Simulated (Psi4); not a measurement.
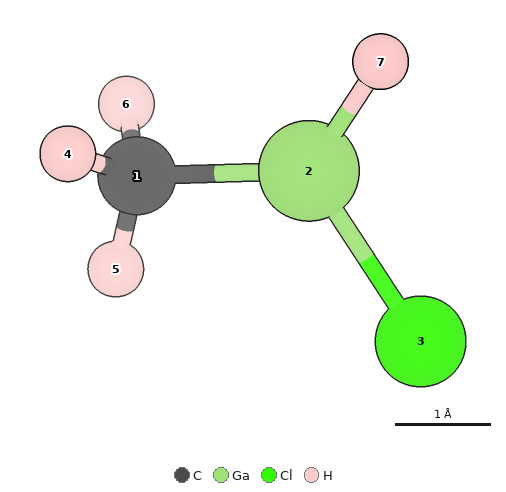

**Figure 1.** The input geometry (ball-and-stick view, seen at a tilt; atoms are numbered from 1 in the order of the input). Sticks mark near contacts. Bond lengths as drawn: Cl–Ga 2.16 Å, C–Ga 1.95 Å, C–H 1.09 Å and Ga–H 1.56 Å.

# CH₄ClGa: property calculation

System: CH₄ClGa, SMILES [CH3][GaH][Cl].
Method: BP86/cc-pVTZ, RKS (Psi4 1.11).

The geometry comes from this level: PBE0-D4/def2-TZVP.

**Input file (calc.py)**
```python
import psi4

psi4.set_memory(1600000000)
psi4.set_num_threads(1)
psi4.set_output_file('ch4clga.out', False)

m = psi4.geometry("""
0 1
C     -0.730500     0.588300    -0.200700
Ga     0.846300    -0.538100     0.035700
Cl     0.865000    -1.794800     1.792800
H     -0.435900     1.637200    -0.283800
H     -1.418300     0.473600     0.636300
H     -1.245900     0.318700    -1.126000
H      2.119300    -0.684800    -0.854300
units angstrom
symmetry c1
""")

psi4.set_options({
    'basis': 'cc-pVTZ',
    'puream': True,
    'scf_type': 'cd',
    'dft_radial_points': 99,
    'dft_spherical_points': 590,
    'cholesky_tolerance': 1e-05,
})

e, wfn = psi4.energy("bp86", return_wfn=True)
psi4.oeprop(wfn, "DIPOLE", "QUADRUPOLE", "MULLIKEN_CHARGES", "LOWDIN_CHARGES")
print(f'total energy {e:.8f} hartree = {e * 27.211386:.5f} eV')
for k, v in sorted(psi4.core.scalar_variables().items()):
    print(f'{k:45s} {v:18.10f}')
```

Hardware: 1 thread of Intel Xeon (Granite Rapids), 64 GiB of memory available, shared host.

Launched with:
```bash
python calc.py
```

**Log**
```
Psi4 1.11 release

   => Loading Basis Set <=

    Name: CC-PVTZ
    Role: ORBITAL
    Keyword: BASIS

         ---------------------------------------------------------
                                   SCF
                              RKS Reference
                        1 Threads,   1525 MiB Core
         ---------------------------------------------------------

  ==> Geometry <==

    Molecular point group: c1
    Full point group: C1

    Geometry (in Angstrom), charge = 0, multiplicity = 1:

       Center              X                  Y                   Z               Mass
    ------------   -----------------  -----------------  -----------------  -----------------
         C           -1.387784288002     1.347378125775    -0.710214233138    12.000000000000
         GA           0.189015711998     0.220978125775    -0.473814233138    68.925573500000
         CL           0.207715711998    -1.035721874225     1.283285766862    34.968852682000
         H           -1.093184288002     2.396278125775    -0.793314233138     1.007825032230
         H           -2.075584288002     1.232678125775     0.126785766862     1.007825032230
         H           -1.903184288002     1.077778125775    -1.635514233138     1.007825032230
         H            1.462015711998     0.074278125775    -1.363814233138     1.007825032230

  Running in c1 symmetry.

  Rotational constants: A =      0.46309  B =      0.10596  C =      0.08764 [cm^-1]
  Rotational constants: A =  13883.17485  B =   3176.73605  C =   2627.23176 [MHz]
  Nuclear repulsion =  245.643998609539153

  Charge       = 0
  Multiplicity = 1
  Electrons    = 58
  Nalpha       = 29
  Nbeta        = 29

  ==> Algorithm <==

  SCF Algorithm Type is CD.
  DIIS enabled.
  MOM disabled.
  Fractional occupation disabled.
  Guess Type is SAD.
  Energy threshold   = 1.00e-06
  Density threshold  = 1.00e-06
  Integral threshold = 1.00e-12

  ==> Primary Basis <==

  Basis Set: CC-PVTZ
    Blend: CC-PVTZ
    Number of shells: 61
    Number of basis functions: 163
    Number of Cartesian functions: 183
    Spherical Harmonics?: true
    Max angular momentum: 3

  ==> DFT Potential <==

   => LibXC <=

    Version 7.1.2

   => Composite Functional: BP86 <=

    BP86 GGA Exchange-Correlation Functional

    Deriv               =              1
    GGA                 =           TRUE
    Meta                =          FALSE

    Exchange Hybrid     =          FALSE
    MP2 Hybrid          =          FALSE

   => Exchange Functionals <=

    1.0000     XC_GGA_X_B88

   => Correlation Functionals <=

    1.0000     XC_GGA_C_P86

   => LibXC Density Thresholds  <==

    XC_GGA_C_P86:  1.00E-15
    XC_GGA_X_B88:  1.00E-15

   => Molecular Quadrature <=

    Radial Scheme          =       TREUTLER
    Pruning Scheme         =           NONE
    Nuclear Scheme         =       TREUTLER

    Blocking Scheme        =         OCTREE
    BS radius alpha        =              1
    Pruning alpha          =              1
    Radial Points          =             99
    Spherical Points       =            590
    Total Points           =         388674
    Total Blocks           =           2811
    Max Points             =            256
    Max Functions          =            163
    Weights Tolerance      =       1.00E-15

  ==> Integral Setup <==
```

**Standard output**
```
RuntimeError:
Fatal Error: Disk algorithm for CD JK not implemented.
```

**What the run reported**

| quantity | value |
| --- | --- |
| outcome | refused by the program |

The program refused the input: “Fatal Error: Disk algorithm for CD JK not implemented.”

Time and hardware: the Psi4 run behind this (7 atoms in its input) lasted 2.3 s of wall time on one thread of Intel Xeon 6975P-C (Granite Rapids). The machine was shared with other jobs.
